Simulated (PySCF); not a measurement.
**C3H5BNO2 (charge +1): NMR shielding calculation**

System: C3H5BNO2, charge +1, SMILES OB(O)C[c+]1cn1.
Method: GIAO PBE0/pcSseg-1 NMR shielding, non-relativistic, gas phase (PySCF 2.14.0).

The geometry comes from this level: GFN2-xTB. Figures and captions count atoms from 1; the log counts them from 0 in places.

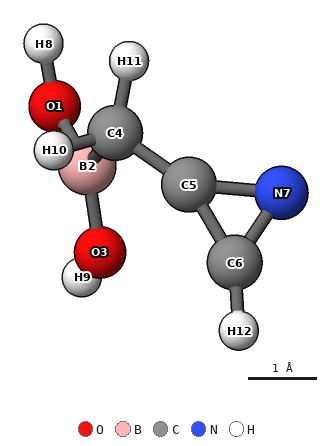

*The structure as given in the input (ball-and-stick view, seen at a tilt; atoms are numbered from 1 in the order of the input).*

Bond lengths as drawn: B–C 1.75 Å, B–O 1.30 to 1.32 Å, C–C 1.38 to 1.39 Å, C–H 1.07 to 1.09 Å, C–N 1.30 to 1.38 Å and H–O 0.96 Å.

## Key numbers

| quantity | value |
| --- | --- |
| outcome | converged |
| total energy | −346.691175 hartree |
| HOMO | −14.25 eV |
| LUMO | −7.34 eV |
| isotropic shielding, O | 201.1 to 217.7 ppm |
| isotropic shielding, B | 83.2 ppm |
| isotropic shielding, C | −35.4 to 152.5 ppm |
| isotropic shielding, N | −232.9 ppm |
| isotropic shielding, H | 18.8 to 27.2 ppm |
| hardware | 1 CPU thread, shared host |
| wall time | 24 s |
| peak memory | 0.69 GiB |

## Input file
```
{"job": {"kind": "nmr", "xc": "PBE0", "basis": "pcSseg-1"}, "charge": 1, "multiplicity": 1}
O     -2.390158    -0.143782    -0.137271
B     -1.166550     0.050470     0.267333
O     -0.722662     0.021686     1.508438
C      0.065520     0.445260    -0.906411
C      1.213812    -0.151067    -0.428911
C      2.306411    -0.308705     0.412788
N      2.003260    -1.280211    -0.395978
H     -2.750293    -0.116109    -1.022555
H     -1.349490    -0.113939     2.225121
H      0.067469     1.533042    -0.853039
H     -0.264298     0.052089    -1.864840
H      2.988178     0.010580     1.169299
```

The first line tells a small driver script what to run in PySCF; the rest is the geometry in Å.

Launch command:
```bash
OMP_NUM_THREADS=1 python <driver script> task.json out
```

## Log
```
coarse grid: 10680 points
cycle   1  E = -346.4922631386  dE =  1.620e+00  |g| = 8.662e-01  |ddm| = 3.174e+00
cycle   2  E = -346.3263661737  dE =  1.659e-01  |g| = 1.271e+00  |ddm| = 1.442e+00
cycle   3  E = -346.6289370874  dE = -3.026e-01  |g| = 1.107e-01  |ddm| = 9.199e-01
cycle   4  E = -346.6304021350  dE = -1.465e-03  |g| = 7.657e-02  |ddm| = 1.207e-01
cycle   5  E = -346.6314970083  dE = -1.095e-03  |g| = 9.876e-03  |ddm| = 4.776e-02
cycle   6  E = -346.6315094863  dE = -1.248e-05  |g| = 5.872e-03  |ddm| = 9.808e-03
cycle   7  E = -346.6315164349  dE = -6.949e-06  |g| = 1.401e-03  |ddm| = 4.848e-03
final grid: 105104 points
cycle   8  E = -346.6911550996  dE = -3.901e-05  |g| = 9.952e-03  |ddm| = 2.805e-02
cycle   9  E = -346.6911337464  dE =  2.135e-05  |g| = 1.470e-02  |ddm| = 1.526e-02
cycle  10  E = -346.6911740405  dE = -4.029e-05  |g| = 1.529e-03  |ddm| = 9.462e-03
cycle  11  E = -346.6911745307  dE = -4.902e-07  |g| = 4.796e-04  |ddm| = 1.384e-03
cycle  12  E = -346.6911745735  dE = -4.284e-08  |g| = 1.300e-04  |ddm| = 3.623e-04
cycle  13  E = -346.6911745768  dE = -3.318e-09  |g| = 2.966e-05  |ddm| = 1.053e-04
cycle  14  E = -346.6911745770  dE = -1.505e-10  |g| = 1.373e-05  |ddm| = 2.954e-05
```

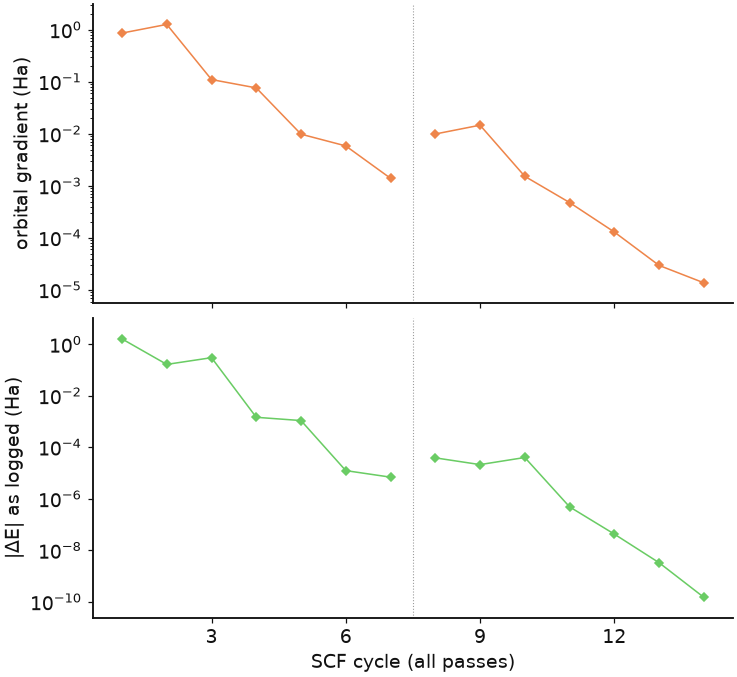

*Convergence of the self-consistent field: orbital gradient and size of the energy change against the SCF cycle. The dotted line marks the change from a coarse to the final integration grid.*

The first 7 cycles use a coarse grid, the final grid takes over at cycle 8, and the field converges after 14 cycles in all.

```
converged SCF energy = -346.6911745770

GIAO shielding tensors (ppm)
atom      isotropic    diamagn.    paramagn.     s11        s22        s33       span
  0 O      201.057     384.486    -183.429     95.902    251.881    255.389    159.487
  1 B       83.202     195.539    -112.337     55.768     84.773    109.064     53.296
  2 O      217.719     390.987    -173.268    126.891    251.428    274.837    147.947
  3 C      152.482     260.825    -108.343    114.408    156.597    186.441     72.033
  4 C      -35.358     252.146    -287.504   -164.192   -146.407    204.524    368.717
  5 C      -30.465     256.302    -286.767   -173.400    -97.204    179.208    352.607
  6 N     -232.880     322.787    -555.667   -817.235   -206.109    324.702   1141.937
  7 H       25.580      29.660      -4.080     20.302     21.270     35.169     14.866
  8 H       26.358      28.801      -2.443     19.756     21.021     38.297     18.541
  9 H       26.794      29.404      -2.610     23.805     24.839     31.737      7.932
 10 H       27.185      30.402      -3.217     23.985     25.618     31.952      7.967
 11 H       18.848      30.013     -11.164     10.770     22.015     23.760     12.990
```

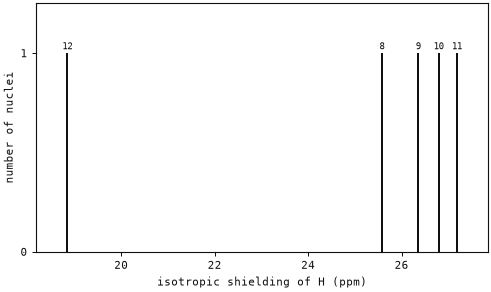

*Isotropic shieldings of the hydrogen nuclei in this fixed geometry, labelled by atom number; shielding grows to the right, so chemical shift grows to the left.*

The least shielded is H12 (18.8 ppm), the most shielded H11 (27.2 ppm).

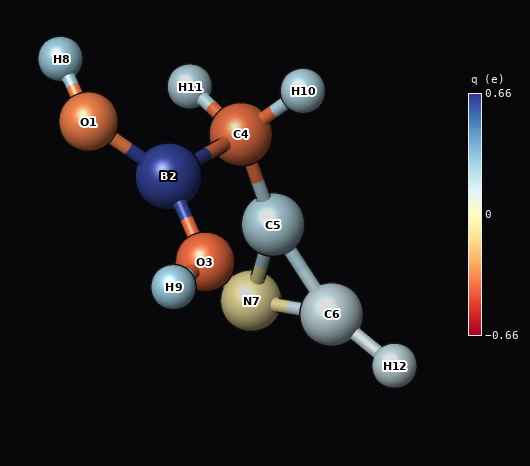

*Mulliken charges, as the colour of each atom (ball-and-stick view, seen at a tilt; atoms are numbered from 1 in the order of the input).*

By element: O −0.39 to −0.34, B +0.62, C −0.38 to +0.22, N −0.08 and H +0.16 to +0.29 e.

Hardware: one thread of Arm Neoverse N1. The machine was shared with other jobs.
